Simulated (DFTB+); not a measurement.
**Geometry relaxation of P$_{4}$S$_{3}$**

System: P$_{4}$S$_{3}$ (PP3SSS nortricyclane).
Method: DFTB2, R-SCC (DFTB+ 25.1).

The geometry comes from this level: GFN2-xTB.

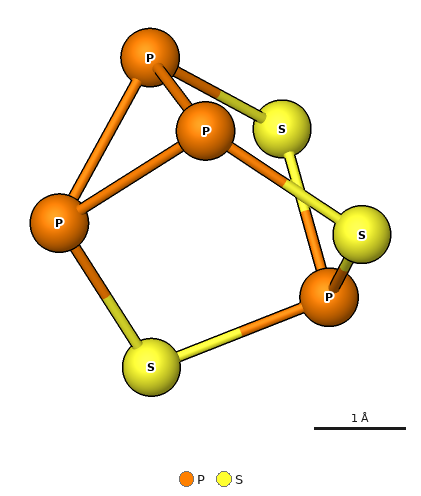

*The input geometry (ball-and-stick view, seen at a tilt).*

Bond lengths as drawn: P–P 2.25 Å and P–S 2.12 to 2.13 Å.

**Input (dftb_in.hsd)**
```
Geometry {
  TypeNames {
    "P" "S"
  }
  TypesAndCoordinates [Angstrom] {
    1 1.256450 1.175720 -0.371030
    2 0.188020 0.265950 -1.978790
    1 -1.169800 -1.032180 -0.989830
    1 -1.584730 0.023370 0.949470
    2 -0.409600 1.786190 0.814630
    1 -0.062850 -1.627460 0.872310
    2 1.782500 -0.591580 0.703240
  }
}

Driver = GeometryOptimisation {
  Optimiser = Rational {}
  MaxSteps = 200
  Convergence {
    GradElem = 0.01
  }
  AppendGeometries = Yes
}

Hamiltonian = DFTB {
  SCC = Yes
  SlaterKosterFiles = Type2FileNames {
    Prefix = "slakos/"
    Separator = ""
    Suffix = ".spl"
    LowerCaseTypeName = Yes
  }
  MaxAngularMomentum {
    P = "d"
    S = "d"
  }
  SCCTolerance = 1e-08
  Filling = Fermi {
    Temperature [K] = 300
  }
}

Analysis {
  PrintForces = Yes
}

Options {
  WriteResultsTag = Yes
}

InputVersion = 25.1
```

Hardware: 1 thread of AMD EPYC (Zen 3), 32 GiB of memory available, shared host.

Launched with:
```bash
dftb+ > dftb.out
```

**What the program printed**
```
|  DFTB+ development version (commit: a23bfb2)

Reading input file 'dftb_in.hsd'
Parser version: 14

--------------------------------------------------------------------------------
Reading SK-files:
./slakos/pp.spl
./slakos/ps.spl
./slakos/ss.spl
Done.

Processed input in HSD format written to 'dftb_pin.hsd'

Starting initialization...
--------------------------------------------------------------------------------
OpenMP threads:              1
Chosen random seed:          334051298
Current stacksize:           unlimited
Mode:                        Geometry optimisation relaxation
Self consistent charges:     Yes
SCC-tolerance:                 0.100000E-07
Max. scc iterations:                    100
Shell resolved Hubbard:      No
Spin polarisation:           No
Nr. of up electrons:            19.000000
Nr. of down electrons:          19.000000
Periodic boundaries:         No
Electronic solver:           Relatively robust
Mixer:                       Broyden mixer
Mixing parameter:                  0.200000
Nr. of chrg. vec. in memory:            100
Max. SCC-cycles:                        100
Max. nr. of geometry steps:             200
Electronic temperature:              0.950045E-03 H      0.258520E-01 eV
Initial charges:             Set automatically (system chrg:   0.000E+00)
Included shells:             P:  s, p, d
                             S:  s, p, d
Extra options:
                             Mulliken analysis
                             Force calculation
Force type                   original

--------------------------------------------------------------------------------

***  Geometry step: 0

 iSCC Total electronic   Diff electronic      SCC error
    1   -0.14862411E+02    0.00000000E+00    0.35974471E+00
    2   -0.14869615E+02   -0.14862411E+02    0.18801918E+00
    3   -0.14871555E+02   -0.72039189E-02    0.77497875E-02
    4   -0.14871565E+02   -0.19398899E-02    0.28434956E-03
    5   -0.14871565E+02   -0.99382971E-05    0.39426389E-05
    6   -0.14871565E+02   -0.17704322E-07    0.11121910E-06
    7   -0.14871565E+02   -0.11866064E-11    0.37102241E-08

Total Energy:                      -14.4839722414 H         -394.1289 eV
Extrapolated to 0K:                -14.4839722414 H         -394.1289 eV
Total Mermin free energy:          -14.4839722414 H         -394.1289 eV
Force related energy:              -14.4839722414 H         -394.1289 eV

total energy  -1.4483972E+01 H       energy change -1.4483972E+01 H
gradient norm  6.9883053E-02 H/a0    max. gradient  2.5871289E-02 H/a0
step length    0.0000000E+00 a0      max. step      0.0000000E+00 a0

--------------------------------------------------------------------------------

***  Geometry step: 1

 iSCC Total electronic   Diff electronic      SCC error
    1   -0.14862564E+02    0.00000000E+00    0.74677788E-02
    2   -0.14862566E+02    0.90005082E-02    0.35077755E-02
    3   -0.14862567E+02   -0.22936261E-05    0.11296956E-04
    4   -0.14862567E+02   -0.63093054E-06    0.24989744E-06
    5   -0.14862567E+02   -0.42664539E-10    0.92712380E-08

Total Energy:                      -14.4882257371 H         -394.2447 eV
Extrapolated to 0K:                -14.4882257371 H         -394.2447 eV
Total Mermin free energy:          -14.4882257371 H         -394.2447 eV
Force related energy:              -14.4882257371 H         -394.2447 eV

total energy  -1.4488226E+01 H       energy change -4.2534956E-03 H
gradient norm  5.2706180E-02 H/a0    max. gradient  2.0002440E-02 H/a0
step length    6.9545063E-02 a0      max. step      2.5746163E-02 a0

--------------------------------------------------------------------------------

***  Geometry step: 2

 iSCC Total electronic   Diff electronic      SCC error
    1   -0.14834813E+02    0.00000000E+00    0.21853266E-01
    2   -0.14834834E+02    0.27754403E-01    0.95837960E-02
    3   -0.14834839E+02   -0.21068454E-04    0.11516861E-04
    4   -0.14834839E+02   -0.50428539E-05    0.66463544E-06
    5   -0.14834839E+02   -0.13463008E-10    0.23966253E-07
    6   -0.14834839E+02   -0.22026825E-12    0.24931035E-08

Total Energy:                      -14.4944556789 H         -394.4142 eV
Extrapolated to 0K:                -14.4944556789 H         -394.4142 eV
Total Mermin free energy:          -14.4944556789 H         -394.4142 eV
Force related energy:              -14.4944556789 H         -394.4142 eV

total energy  -1.4494456E+01 H       energy change -6.2299418E-03 H
gradient norm  1.1262596E-02 H/a0    max. gradient  4.7723727E-03 H/a0
step length    2.0470007E-01 a0      max. step      7.7690287E-02 a0

Geometry converged

--------------------------------------------------------------------------------
--------------------------------------------------------------------------------
SCC                                    +       0.04 ( 86.2%)       0.06 ( 89.7%)
--------------------------------------------------------------------------------
Missing                                +       0.01 ( 13.8%)       0.01 ( 10.3%)
Total                                  =       0.05 (100.0%)       0.07 (100.0%)
--------------------------------------------------------------------------------
```

**Trajectory as extended XYZ (Å, eV, eV/Å), 3 frames, from step=0 to step=2**
```
7
Properties=species:S:1:pos:R:3 step=0 energy=-394.12896
P     1.2565    1.1757   -0.3710
S     0.1880    0.2660   -1.9788
P    -1.1698   -1.0322   -0.9898
P    -1.5847    0.0234    0.9495
S    -0.4096    1.7862    0.8146
P    -0.0629   -1.6275    0.8723
S     1.7825   -0.5916    0.7032
7
Properties=species:S:1:pos:R:3 step=1 energy=-394.24471
P     1.2654    1.1841   -0.3737
S     0.1868    0.2655   -1.9924
P    -1.1764   -1.0377   -1.0015
P    -1.5956    0.0286    0.9576
S    -0.4151    1.7968    0.8213
P    -0.0581   -1.6391    0.8797
S     1.7929   -0.5983    0.7091
7
Properties=species:S:1:pos:R:3 step=2 energy=-394.41423
P     1.2908    1.2079   -0.3812
S     0.1829    0.2638   -2.0335
P    -1.1951   -1.0533   -1.0360
P    -1.6267    0.0446    0.9812
S    -0.4322    1.8285    0.8416
P    -0.0437   -1.6725    0.9010
S     1.8240   -0.6188    0.7270
```

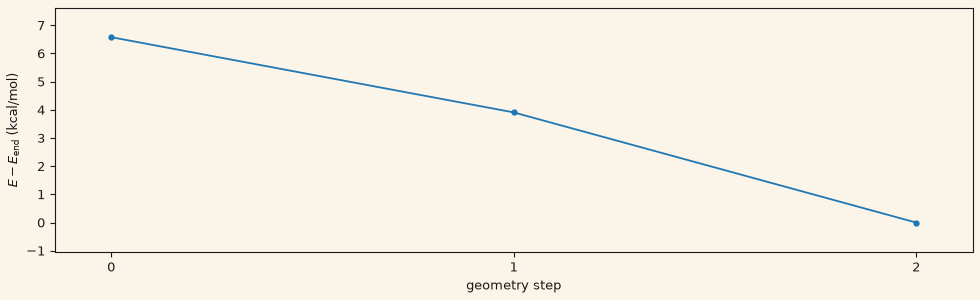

*Progress of the relaxation, step by step (steps are counted from 0).*

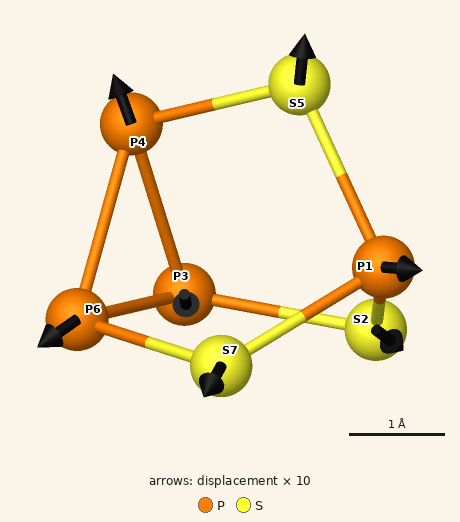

*The starting structure with the displacements as black arrows, magnified 10 times (ball-and-stick view, seen at a tilt). The two geometries are laid on each other by the best rigid fit.*

After 2 geometry steps the energy has fallen by 6.58 kcal/mol. The largest moves after the best rigid fit, 0.057 Å, are those of P3, P4 and P6. Largest moves by element: P 0.057 Å, S 0.055 Å. Among the contacts that change: P3–P4 2.247 → 2.337 Å, P1–S2 2.134 → 2.202 Å, P4–S5 2.123 → 2.151 Å. (Atoms are counted from 1 in the order of the input.)

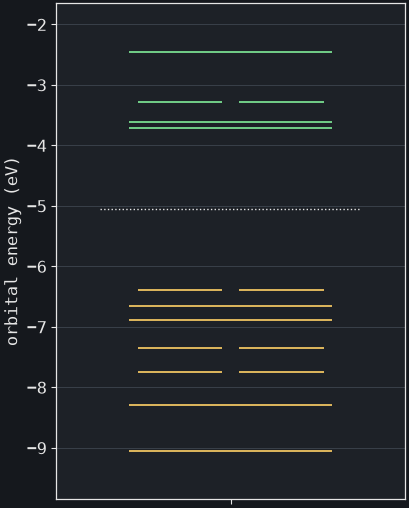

*Orbital energies near the frontier; the dotted line parts filled from empty levels, and levels within 0.02 eV of each other stand side by side.*

Highest filled −6.38 eV, lowest empty −3.72 eV, 2.66 eV apart.

**Key numbers**

```tsv
quantity	value
outcome	converged
Mermin free energy	−14.494456 hartree
basis functions	63
largest force	0.262 eV/Å
HOMO	−6.38 eV
LUMO	−3.72 eV
dipole moment	0.30 D
peak memory	0.073 GiB
```

Settings chosen away from the usual ones: gtol. These settings are looser than, or depart from, a standard set-up, so the numbers are not reference values for this system.

Cost: the DFTB+ run behind this (7 atoms in its input) took 0.16 s of wall time on one thread of AMD EPYC 7R43 (Zen 3). The machine was shared, so the time is rough.
